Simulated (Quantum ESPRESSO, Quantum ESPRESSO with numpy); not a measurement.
## Si7Ge (alloy, x = 0.125, one random ordering in a cell of 16 atoms, cell built by hand): Seebeck coefficient, 300 K against p-type doping, fitted and tested on a withheld row

The structure was built from a prototype and need not be the compound's stable phase.

System: Si7Ge (alloy, x = 0.125, one random ordering in a cell of 16 atoms, cell built by hand), 14 Si and 2 Ge in the cell, space group R-3m. Cell as run: a = 7.718, b = 7.718, c = 7.718 Å, angles 60.0, 60.0, 60.0°, 16 atoms.

Method: DFT PBEsol, scalar-relativistic, plane waves, GBRV ultrasoft pseudopotentials (Quantum ESPRESSO 7.5). Settings shared by all rows: cutoff 45 Ry. At 300 K and 1e18 cm⁻³ the holes give a Lorenz number of 2.34e-8 V²/K², against 1.86e-8 for one parabolic band: non-parabolic or further bands raise it, and so does an edge that the interpolation resolves poorly, so the value is rough. Semilocal functionals usually give gaps that are too small, and light masses that are too light along with them. Spin–orbit coupling is left out, which can shift and split bands of the heavier elements.

Mean of the diagonal.

Computed values, one withheld:

| p-type doping (cm⁻³) | Seebeck coefficient, 300 K (μV/K) |
| --- | --- |
| 1.000e17 | 711.6 |
| 1.000e18 | 524.6 |
| 3.000e18 | 431.3 |
| 1.000e19 | ? |
| 3.000e19 | 247.1 |
| 1.000e20 | 161.2 |
| 3.000e20 | 83.9 |
| 1.000e21 | 32.7 |

Choose a law, fit it, and give the withheld Seebeck coefficient, 300 K (p-type doping = 1.000e19 cm⁻³).

**Law.** For a non-degenerate semiconductor the Seebeck coefficient moves by (k/e) ln 10 = 198 μV/K for each decade of carriers, a straight line in log10 n. Only rows with |S| over 200 μV/K (a picked bound, near the onset of degeneracy) and past any maximum of |S| are used. In symbols, S = c0 + c1 log10 n, with Seebeck coefficient, 300 K in μV/K.

**Fit.** Least squares on 4 rows: the means are 18.2385 for log10 n and 478.65 for the value; the sums about the means are Sxx = 3.18153 and Sxy = -597.535. So c1 = Sxy/Sxx = -187.814 and c0 = 478.65 − c1 × 18.2385 = 3904.09.

| p-type doping (cm⁻³) | log10 n | computed | fit | computed − fit |
| --- | --- | --- | --- | --- |
| 1.000e17 | 17 | 711.6 | 711.25 | 0.35 |
| 1.000e18 | 18 | 524.6 | 523.44 | 1.16 |
| 3.000e18 | 18.477 | 431.3 | 433.85 | -2.55 |
| 3.000e19 | 19.477 | 247.1 | 246.04 | 1.06 |

The slope is -188 μV/K a decade, 95 % of the non-degenerate 198.

**Prediction.** At p-type doping = 1.000e19 cm⁻³, log10 n = 19, so the law predicts 335.62 μV/K. The computed value is 331.9 μV/K, 3.72 below the prediction (1.1 % of it). The row lies between fitted rows, so this is an interpolation. The miss is 2.5 times the rms residual of the fit, 1.51.

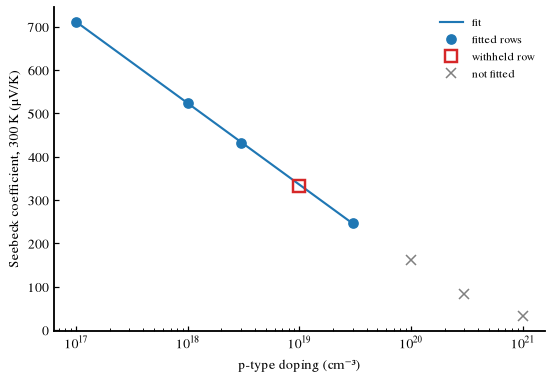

The rows, the fitted law and the withheld row.

Wall times in the study that this comes from, which may hold more runs than are used here (Quantum ESPRESSO's pw.x, PBEsol, Si7Ge, 16 atoms, cutoff 45 Ry), all on 4 MPI ranks of Arm Neoverse V1, shared host:

| run | k-mesh | dense mesh | runs | wall time |
| --- | --- | --- | --- | --- |
| SCF | 4×4×4 | – | 1 | 78 s |
| cell relaxation | 6×6×6 | – | 1 | 21 min |
| SCF | 6×6×6 | – | 1 | 3.7 min |
| states at fixed density | 8×8×8 | 8×8×8 | 1 | 5.9 min |
| bands at fixed density | – | – | 4 | 65 s to 8.3 min each |

Each time is that of one step. Some steps read the files of earlier runs, which need not all be listed here.

[Hosts, paths, dates, database ids (printed as entryN), source tags and the programs' standing remarks are cut or masked in the printed files.]
